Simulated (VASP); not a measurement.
# Al2Au (Fm-3m): a series in a change of volume

Wanted: the elastic response of Al2Au to a change of volume, with a fit that predicts a row left out.

Main program and level: VASP 6.6.1; PBEsol; plane waves and PAW (Au, Al); cell typed or built by script, in the first sound run; inputs show where later runs differ.

## (1) Set-up

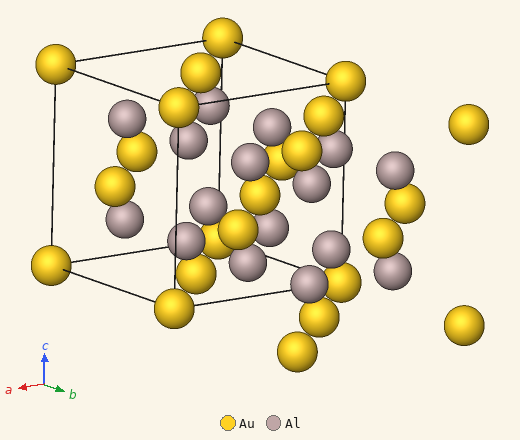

Start, viewed from a free direction; gold yellow, aluminium light grey. 1×2×1 cells are drawn. This picture shows the conventional cell, with its axes. Some periodic images of atoms are drawn too.

Structure file:

```
Au Al
1.0
     0.00000    3.00000    3.00000
     3.00000    0.00000    3.00000
     3.00000    3.00000    0.00000
Au Al
1 2
Direct
  0.00000 0.00000 0.00000
  0.25000 0.25000 0.25000
  0.75000 0.75000 0.75000
```

## (2) Relax the crystal, PBEsol

The series starts from the cell that this level prefers, so that zero strain is near zero stress.

Level: PBEsol; plane waves and PAW (Au, Al); cell typed or built by script.

INCAR reads:

```
SYSTEM = Al2Au
PREC = Accurate
ENCUT = 450
EDIFF = 1E-07
NELM = 120
ISMEAR = 1
SIGMA = 0.15
LREAL = .FALSE.
ALGO = Normal
GGA = PS
NBANDS = 14
LASPH = .TRUE.
LORBIT = 11
LWAVE = .FALSE.
LCHARG = .FALSE.
KPAR = 8
IBRION = 2
NSW = 40
ISIF = 3
EDIFFG = -0.005
POTIM = 0.4
```

POSCAR reads:

```
Al2Au
1.0
    0.0000000000      3.0000000000      3.0000000000
    3.0000000000      0.0000000000      3.0000000000
    3.0000000000      3.0000000000      0.0000000000
Au Al
1 2
Direct
    0.0000000000      0.0000000000      0.0000000000
    0.2500000000      0.2500000000      0.2500000000
    0.7500000000      0.7500000000      0.7500000000
```

KPOINTS reads:

```
Automatic mesh
0
Gamma
14 14 14
0 0 0
```

Potentials, in the order of the species: Au and Al (PBE family, release 64).

On the command line:

```bash
$ mpirun -np 8 vasp_std
```

The log of the run:

```text
[banner, memory and clock lines left out]
running    8 mpi-ranks, on    1 nodes
[...]
|                                                                             |
|           W    W    AA    RRRRR   N    N  II  N    N   GGGG   !!!           |
|           W    W   A  A   R    R  NN   N  II  NN   N  G    G  !!!           |
|           W    W  A    A  R    R  N N  N  II  N N  N  G       !!!           |
|           W WW W  AAAAAA  RRRRR   N  N N  II  N  N N  G  GGG   !            |
|           WW  WW  A    A  R   R   N   NN  II  N   NN  G    G                |
|           W    W  A    A  R    R  N    N  II  N    N   GGGG   !!!           |
|                                                                             |
|     For optimal performance we recommend to set                             |
|       NCORE = 2 up to number-of-cores-per-socket                            |
|     NCORE specifies how many cores store one orbital (NPAR=cpu/NCORE).      |
|     This setting can greatly improve the performance of VASP for DFT.       |
[...]
DAV:   1    -0.134755448290E+02   -0.11312E-03   -0.14737E-03  3392   0.393E-01    0.693E-02
DAV:   2    -0.134754352391E+02    0.10959E-03   -0.39438E-04  3404   0.226E-01    0.216E-02
DAV:   3    -0.134754326648E+02    0.25744E-05   -0.88980E-06  3140   0.276E-02    0.114E-02
DAV:   4    -0.134754310959E+02    0.15688E-05   -0.23908E-06  3338   0.819E-03    0.196E-03
DAV:   5    -0.134754310208E+02    0.75169E-07   -0.25076E-07  2812   0.550E-03
   2 F= -.13475431E+02 E0= -.13475263E+02  d E =0.655849E-06
 trial-energy change:    0.000001  1 .order   -0.000002   -0.000016    0.000013
 step:   0.4418(harm=  0.5527)  dis= 0.00000  next Energy=   -13.475435 (dE=-0.341E-05)
[...]
N       E                     dE             d eps       ncg     rms          rms(c)
DAV:   1    -0.134754691532E+02   -0.38057E-04   -0.45808E-04  3386   0.219E-01    0.385E-02
DAV:   2    -0.134754346491E+02    0.34504E-04   -0.12345E-04  3356   0.126E-01    0.122E-02
DAV:   3    -0.134754342769E+02    0.37223E-06   -0.27850E-06  3122   0.155E-02    0.645E-03
DAV:   4    -0.134754343329E+02   -0.56011E-07   -0.74803E-07  3260   0.459E-03
   3 F= -.13475434E+02 E0= -.13475265E+02  d E =-.265626E-05
[...]
reached required accuracy - stopping structural energy minimisation
```

Elapsed: 12 s, on 8 MPI ranks of Intel Xeon 6975P-C (Granite Rapids), shared host; peak memory 1.8 GiB.

The logs omit lines about the potential files and the build; timing stands in the text.

OUTCAR, selected parts (step 2):

```text
  Total       -0.0019486     -0.0019486     -0.0019486      0.0000000      0.0000000      0.0000000
  in kB       -0.0577940     -0.0577940     -0.0577940      0.0000000      0.0000000      0.0000000
  external PRESSURE =      -0.0577940 kB  Pullay stress =       0.0000000 kB

 POSITION                                       TOTAL-FORCE (eV/Angst)
 -----------------------------------------------------------------------------------
      0.00000      0.00000      0.00000         0.000000      0.000000      0.000000
      1.50018      1.50018      1.50018         0.000000      0.000000      0.000000
      4.50053      4.50053      4.50053        -0.000000     -0.000000     -0.000000
 -----------------------------------------------------------------------------------
    total drift:                                0.000000     -0.000000     -0.000000

  FREE ENERGIE OF THE ION-ELECTRON SYSTEM (eV)
  ---------------------------------------------------
  free  energy   TOTEN  =       -13.4754343329 eV

  energy  without entropy=      -13.4749252124  energy(sigma->0) =      -13.47526463

 reached required accuracy - stopping structural energy minimisation

[... 3 further parts left out ...]
[key lines of the parts left out:]
E-fermi :   7.6847
```

This run gave:

| Quantity | Value |
| --- | --- |
| energy(sigma→0) of the program | -13.4753 eV |
| stress, compression positive | xx, yy, zz -0.01, -0.01, -0.01 GPa |
| volume | 54.019 Å³ |
| ionic steps | 3 |

## (3) Relax at fixed volume, PBEsol

One member in full: the volume is scaled by 0.94, and shape and atoms relax at that volume.

Level: PBEsol; plane waves and PAW (Au, Al); cell typed or built by script.

INCAR, as its differences from that of step 2:

```diff
@@ -15,7 +15,7 @@
 LCHARG = .FALSE.
-KPAR = 8
+KPAR = 2
 IBRION = 2
 NSW = 40
-ISIF = 3
-EDIFFG = -0.005
+ISIF = 4
+EDIFFG = -0.004
 POTIM = 0.4
```

POSCAR reads:

```
Al2Au
1.0
    0.0000000000      2.9391014851      2.9391014851
    2.9391014851      0.0000000000      2.9391014851
    2.9391014851      2.9391014851      0.0000000000
Au Al
1 2
Direct
    0.0000000000      0.0000000000      0.0000000000
    0.2500000000      0.2500000000      0.2500000000
    0.7500000000      0.7500000000      0.7500000000
```

KPOINTS is that of step 2.

On the command line:

```bash
$ mpirun -np 2 vasp_std
```

The log of the run:

```text
[banner, memory and clock lines left out]
running    2 mpi-ranks, on    1 nodes
[...]
[... a notice as in an earlier step ...]

 LDA part: xc-table for (Slater+PW92), standard interpolation
 POSCAR, INCAR and KPOINTS ok, starting setup
[...]
entering main loop
       N       E                     dE             d eps       ncg     rms          rms(c)
DAV:   1     0.511119414843E+02    0.51112E+02   -0.64693E+03  3024   0.892E+02
DAV:   2    -0.135149384699E+02   -0.64627E+02   -0.59445E+02  3430   0.178E+02
DAV:   3    -0.148661940113E+02   -0.13513E+01   -0.13432E+01  3738   0.252E+01
DAV:   4    -0.148759054796E+02   -0.97115E-02   -0.97086E-02  3454   0.250E+00
[...]
DAV:  10    -0.133963241064E+02   -0.61410E-04   -0.14774E-04  3482   0.979E-02    0.375E-02
DAV:  11    -0.133963162302E+02    0.78762E-05   -0.66052E-06  3644   0.208E-02    0.126E-02
DAV:  12    -0.133963162525E+02   -0.22231E-07   -0.66658E-07  3278   0.571E-03
   1 F= -.13396316E+02 E0= -.13396001E+02  d E =-.133963E+02
[...]
reached required accuracy - stopping structural energy minimisation
```

It took 13 s on 2 MPI ranks; peak memory 0.39 GiB; 25 s of CPU time.

Parts of OUTCAR (step 3):

```text
  Total        2.6227875      2.6227875      2.6227875      0.0000000      0.0000000     -0.0000000
  in kB       82.7560858     82.7560858     82.7560858      0.0000000      0.0000000     -0.0000000
  external PRESSURE =      82.7560858 kB  Pullay stress =       0.0000000 kB

 POSITION                                       TOTAL-FORCE (eV/Angst)
 -----------------------------------------------------------------------------------
      0.00000      0.00000      0.00000         0.000000      0.000000     -0.000000
      1.46955      1.46955      1.46955        -0.000000     -0.000000     -0.000000
      4.40865      4.40865      4.40865         0.000000      0.000000      0.000000
 -----------------------------------------------------------------------------------
    total drift:                                0.000000     -0.000000     -0.000000

  FREE ENERGIE OF THE ION-ELECTRON SYSTEM (eV)
  ---------------------------------------------------
  free  energy   TOTEN  =       -13.3963162525 eV

  energy  without entropy=      -13.3953690270  energy(sigma->0) =      -13.39600051

[... 2 parts as in an earlier step ...]

[... 2 further parts left out ...]
[key lines of the parts left out:]
E-fermi :   8.4156
```

Numbers from this step:

| Quantity | Value |
| --- | --- |
| energy(sigma→0) of the program | -13.3960 eV |
| stress, compression positive | xx, yy, zz 8.28, 8.28, 8.28 GPa |
| ionic steps | 1 |

## (4) The whole series

The other members went through these steps as far as the tables show, with the same cutoff and, step by step, the same mesh; 8 runs are not shown. The session took 0.095 core hours (wall time by ranks) on a shared machine.

```
volume over the relaxed volume  volume (Å³/atom)  pressure (GPa)  energy above the unstrained row (meV/atom)
                         0.940            16.926           8.276                                      26.422
                         0.955            17.196           5.941                                      14.463
                         0.970            17.466               ?                                           ?
                         0.985            17.736           1.828                                       1.547
                             1            18.006           0.021                                       0.000
                         1.015            18.276          -1.637                                       1.369
                         1.030            18.547          -3.171                                       5.414
                         1.045            18.817          -4.564                                      11.913
                         1.060            19.087          -5.839                                      20.661
```

## (5) Stress from the known rows

Fitting a cubic to the 8 known rows (u: logarithm of the volume ratio) gives pressure = − 253.2 u³ + 272.6 u² − 115.6 u + 0.01875 in GPa; the residuals are 0.0031 GPa r.m.s.

For the withheld row, u = -0.03046, the fit gives 3.799 GPa.

## (6) Prediction against calculation

The calculation gives 3.797 GPa, so the prediction is 0.002 GPa too high.

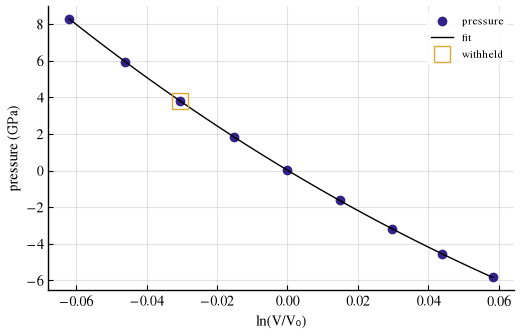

The rows, the fit and the withheld row.

A cubic of the pressure in ln(V/V₀) through all rows has the slope −B at V₀: B = 116 GPa, and its curvature gives B′ = 4.7.

## (7) Outcome

```json
{
  "error of the predicted pressure": "0.002 GPa",
  "bulk modulus": "116 GPa"
}
```

What this shows: These are static values: temperature and zero-point motion are left out. In a metal the slopes also depend on mesh and smearing, which were held through the series.

[Lines on the potential files, build, host, timing and source positions are cut from VASP's logs without a mark.]

[Logs are printed without paths, hosts, clocks, repeated set-up lines and the standing remarks that a program may print on its own settings, such as how far it seeks lower states.]

[Hosts, paths, dates, database ids (printed as entryN), source tags and the programs' standing remarks are cut or masked in the printed files.]

[In band tables of VASP the shares of atoms and orbitals are scaled to a sum of 1 inside the atoms' spheres.]
